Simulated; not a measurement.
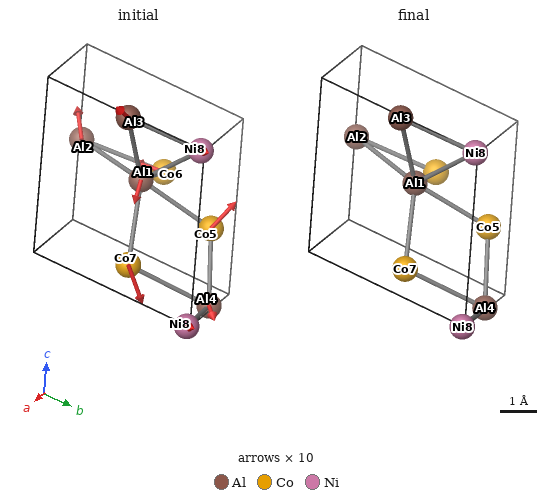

The structure of a crystal of Al4Co3Ni (a generated structure, set up in P1) (coarse preliminary run) before (left) and after (right) a relaxation, at one scale. The red arrows give the displacements (the part carried along by the change of the cell is left out), 10 times their true length.

The picture is a ball-and-stick view of the cell of the calculation, reduced to other axes, seen slightly off an axis. Lengths and directions refer to the drawn axes.

These are results of DFT PBE, scalar-relativistic, plane waves, PAW, not measurements.

Input
```yaml
crystal:
  lattice:
    - [2.7863323046, 2.7164348282, -2.8781276403]
    - [-2.9261458668, 2.8481778512, 2.8700604359]
    - [3.0007995325, -2.8562483904, 2.9527504593]
  atoms:
    - { symbol: Al, position: [-0.0152994315, 0.0251398636, 0.4876723337] }
    - { symbol: Al, position: [1.0119424028, 0.4499538153, -0.022616726] }
    - { symbol: Al, position: [0.4628825008, 0.4701337525, 0.4916636946] }
    - { symbol: Al, position: [0.484441716, 1.0281699757, 1.0105669037] }
    - { symbol: Co, position: [0.517307794, 0.4848849645, 0.0358013228], spin: 0.35 }
    - { symbol: Co, position: [0.4806694175, -0.0360119407, 0.4579749971], spin: 0.35 }
    - { symbol: Co, position: [0.0454333721, 0.5627633345, 0.5161797686], spin: 0.35 }
    - { symbol: Ni, position: [0.0126222283, 0.0149662346, 0.0227577055], spin: 0.12 }
basis:
  ecutwfc: 420
kpoints:
  mp_grid: { grid: [6, 6, 6] }
hamiltonian:
  xc: pbe
scf:
  occupations: { method: gaussian, width: 0.2 }
  lower_state_search: "off"
output:
  forces: true
  stress: true
  eigenvalues: true
  populations: true
magnetization:
  spin_polarized: true
relax:
  adjacent_minimum: "off"
  f_tol: 0.025
  max_steps: 60
  cell: { stress_tol: 0.25 }
```

Run as
```bash
dft run input.yaml --threads 1 --pin off --max-ram 2560MiB --backend cpu --events-out ev --progress --plain --runs-dir out
```

Describe what moved and what it gained.

Answer. The run was cut off at its time limit before the relaxation converged, so the last structure is only a point on the way. Over 1 geometry step the energy falls by 148 meV per atom. The largest force component goes from 2.5 to 1.5 eV/Å. Pressure: 9.03 GPa at the start and 5.05 GPa at the end. Co7 moves most relative to the cell: 0.12 Å along [−1 1 −2]. By element the largest moves are Co 0.12 Å, Al 0.11 Å, Ni 0.03 Å. Cell: a 4.840 → 4.891 Å (+1.1 %), b 4.918 → 4.932 Å (+0.3 %), c 4.991 → 4.945 Å (−0.9 %), α 108.5° → 108.9°, β 111.0° → 110.9°, γ 106.7° → 107.5°. Volume −0.8 %. Among the contacts that change: Al4–Co5 2.815 → 2.661 Å, Al4–Co6 2.715 → 2.576 Å, Al2–Ni8 2.751 → 2.616 Å, Al3–Co5 2.668 → 2.549 Å. The space group stays P1 (No. 1).

Cost: the PBE cell relaxation behind this (8 atoms in its input) was stopped at its time limit after 9.3 min of wall time on one thread of Intel Xeon at 2.7 GHz, with a peak memory of 0.93 GiB. The host was shared with other jobs. The program was a development build.
